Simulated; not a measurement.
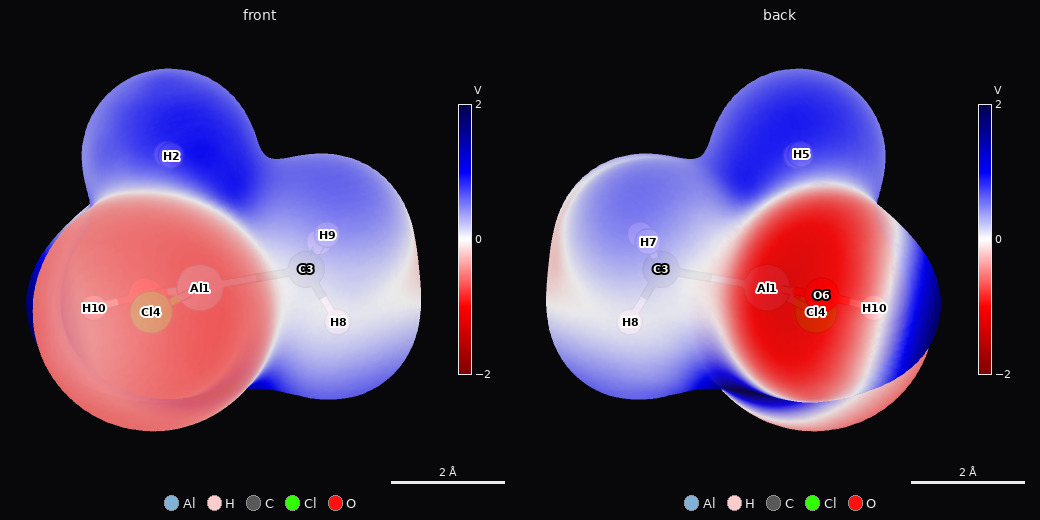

Figure. CH$_{4}$AlClO···H$_{2}$. The electrostatic potential painted on the density surface at 0.001 e/bohr³, seen from the front and from behind; the colour scale runs from red (negative) to blue (positive).

The product side of a reaction path; geometry: PBE0-D4/def2-TZVP.

Computed with RKS PBE0-D4/def2-TZVPP.

```xyz
10

Al   -0.0314    0.4641    0.4778
H     0.0225   -1.9945    0.8273
C    -0.6029    0.3174   -1.3598
Cl   -1.4277    0.4432    2.0601
H     0.7301   -1.8695    0.6055
O     1.5854    0.7997    0.8498
H     0.2306    0.0475   -2.0128
H    -1.0072    1.2698   -1.7157
H    -1.3918   -0.4300   -1.4742
H     1.8924    0.9522    1.7421
```

> Describe the electrostatic potential map.

The most negative region (about −1.2 V) lies over O6, the most positive (about +1.8 V) over Al1 and H10. O6 is a likely acceptor of a hydrogen bond.

The PBE0-D4/def2-TZVPP run behind this (10 atoms in its input) took 5.5 s on 4 threads of Intel Xeon at 2.5 GHz. Launch command: `dft run in.yaml --threads 4 --pin off --events-out ev --progress --plain --max-ram 9574MiB`. The host was shared, and the program was a development build.
